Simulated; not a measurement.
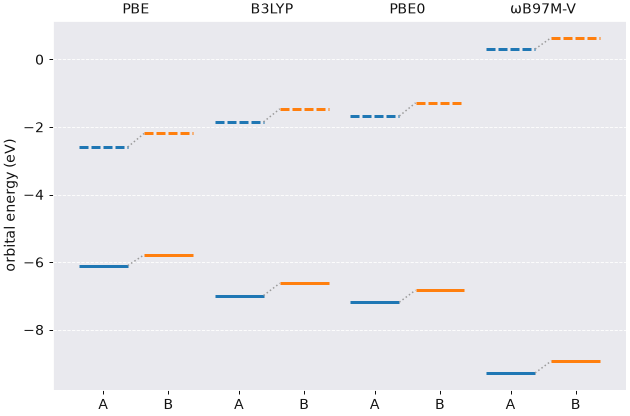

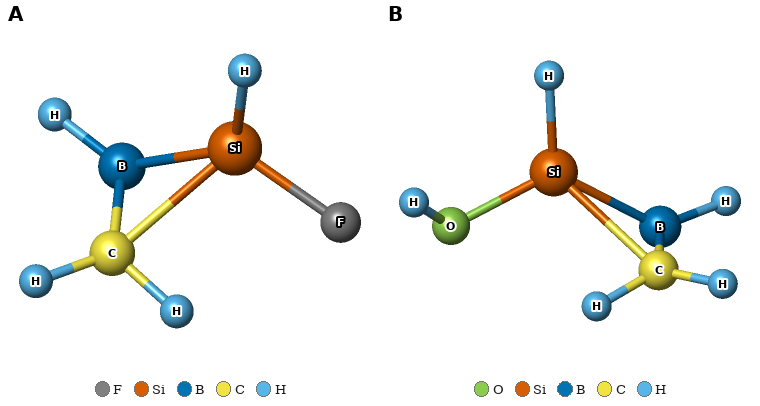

One change: A, CH₄BFSi (SMILES F[Si@H]1BC1), becomes B, CH₅BOSi (SMILES O[Si@@H]1BC1). F on Si is replaced by OH. HOMO (solid) and LUMO (dashed) computed in def2-TZVPP at PBE0-D4/def2-TZVP geometries, both minima by their frequencies, gas phase. Empty levels above zero depend strongly on the basis.

### What does the change do to HOMO and LUMO?

PBE: the HOMO rises by 0.32 eV, the LUMO rises by 0.40 eV, and the separation goes from 3.51 to 3.59 eV. B3LYP: the HOMO rises by 0.36 eV, the LUMO rises by 0.39 eV, and the separation goes from 5.14 to 5.16 eV. PBE0: the HOMO rises by 0.36 eV, the LUMO rises by 0.39 eV, and the separation goes from 5.51 to 5.54 eV. ωB97M-V: the HOMO rises by 0.36 eV, the LUMO rises by 0.34 eV, and the separation goes from 9.58 to 9.57 eV.

### Do the functionals agree on the effect?

They agree on the direction for both levels; the HOMO shift lies between 0.32 and 0.36 eV and the LUMO shift between 0.34 and 0.40 eV, while the separations themselves differ by up to 6.1 eV between functionals.
